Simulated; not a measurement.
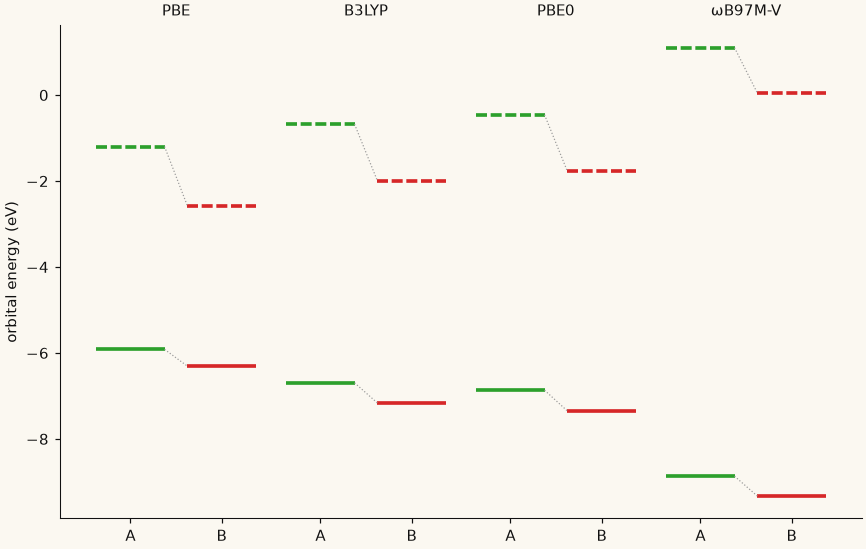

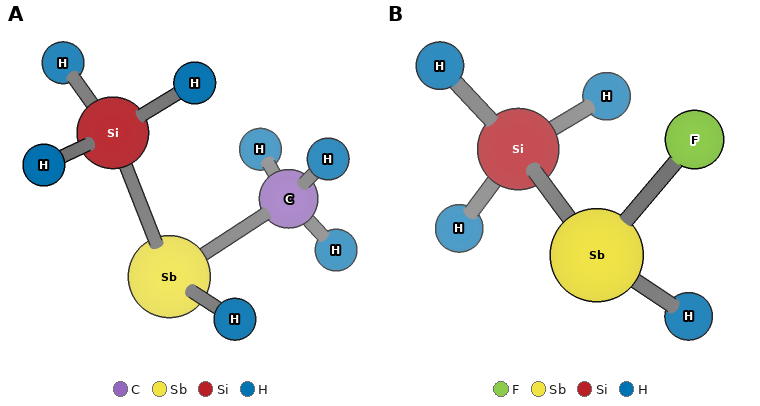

One change: A, CH₇SbSi (SMILES [CH3][SbH][SiH3]), becomes B, SiSbH₄F (SMILES [F][SbH][SiH3]). CH₃ on Sb is replaced by F. HOMO (solid) and LUMO (dashed) computed in def2-TZVPP at PBE0-D4/def2-TZVP geometries, both minima by their frequencies, gas phase. Empty levels above zero depend strongly on the basis.

What does the change do to HOMO and LUMO?

PBE: the HOMO falls by 0.39 eV, the LUMO falls by 1.38 eV, and the separation goes from 4.72 to 3.73 eV. B3LYP: the HOMO falls by 0.47 eV, the LUMO falls by 1.31 eV, and the separation goes from 6.02 to 5.17 eV. PBE0: the HOMO falls by 0.48 eV, the LUMO falls by 1.31 eV, and the separation goes from 6.41 to 5.58 eV. ωB97M-V: the HOMO falls by 0.46 eV, the LUMO falls by 1.05 eV, and the separation goes from 9.97 to 9.38 eV.

Do the functionals agree on the effect?

They agree on the direction for both levels; the HOMO shift lies between −0.48 and −0.39 eV and the LUMO shift between −1.38 and −1.05 eV, while the separations themselves differ by up to 5.6 eV between functionals.

Note: core potentials past krypton; spin-orbit coupling is left out, and with Sb it can shift these values.
